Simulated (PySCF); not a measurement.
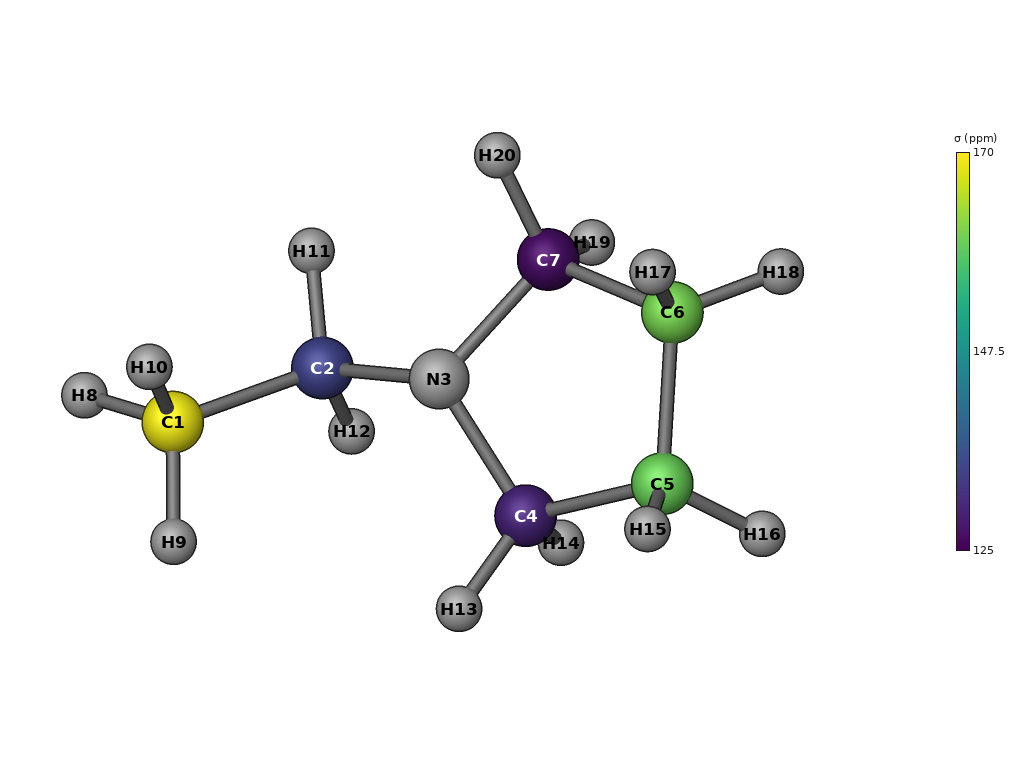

Atoms are coloured by their isotropic NMR shieldings (C only, the others grey). Geometry: an image of a reaction path computed with GFN2-xTB, not a minimum. Level of theory: GIAO PBE0/pcSseg-1 NMR shielding, non-relativistic, gas phase (PySCF 2.14.0).

**Which C atom is the most shielded (lowest chemical shift)?**

C1 (168.7 ppm).

**Which C atom is the least shielded (highest chemical shift)?**

C7 (126.8 ppm).

**How wide is the range of C shifts?**

41.9 ppm.

List the isotropic NMR shieldings of the C atoms.

| atom | σ (ppm) |
| --- | --- |
| C1 | 168.7 |
| C2 | 134.0 |
| C4 | 129.9 |
| C5 | 159.9 |
| C6 | 160.7 |
| C7 | 126.8 |

Run time: the PBE0/pcSseg-1 NMR shielding run behind this (20 atoms in its input) took 17 s on one thread of AMD EPYC 9R14, with a peak memory of 0.86 GiB. The host was shared with other jobs, which can slow a run.
